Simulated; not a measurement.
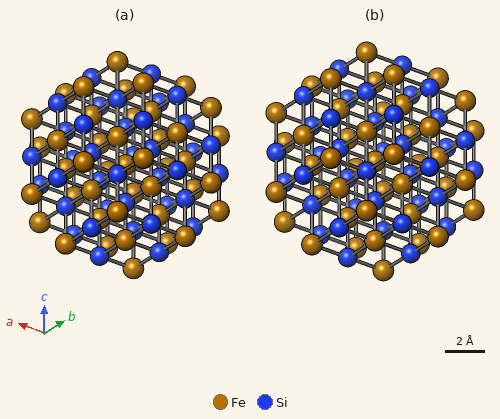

The structure of crystalline FeSi (a generated structure, set up in Fm-3m) (coarse preliminary run) before (left) and after (right) a relaxation, at one scale.

The picture is a ball-and-stick view of the conventional cell (4 times the calculation's cell), seen from a free direction. Lengths and directions refer to the drawn axes.

Level of theory: DFT PBE, scalar-relativistic, plane waves, PAW. (plane-wave cutoff 420 eV; k-point mesh 6 × 6 × 6; occupations gaussian; smearing width 0.1 eV; collinear spin; cell and atoms relaxed; force threshold 0.04 eV/Å; at most 70 steps)

**Summarise the run.**

No atom moves by more than 0.005 Å relative to the cell. The volume changes by +17.5 %, with a = b = c 4.412 → 4.656 Å (+5.5 %). Near-neighbour distances that change, for instance: Fe–Si 2.206 → 2.328 Å. The space group stays Fm-3m (No. 225). After 4 accepted moves (6 points after the start) the energy has fallen by 192 meV per atom. All forces vanish by symmetry, so only the cell relaxes. Pressure: 37.41 GPa at the start and 0.06 GPa at the end. At 2 points the geometry stayed and the basis and grid were re-selected for the new cell (energy shift of 3.1 meV per atom at most each time). The program noted that the starting moments weren't kept. The run may lie on a higher electronic state than the lowest, so the end point isn't shown to be the ground-state structure. The run took 11 s on 1 thread of Arm Neoverse V1 (shared host), peak memory 0.28 GiB.
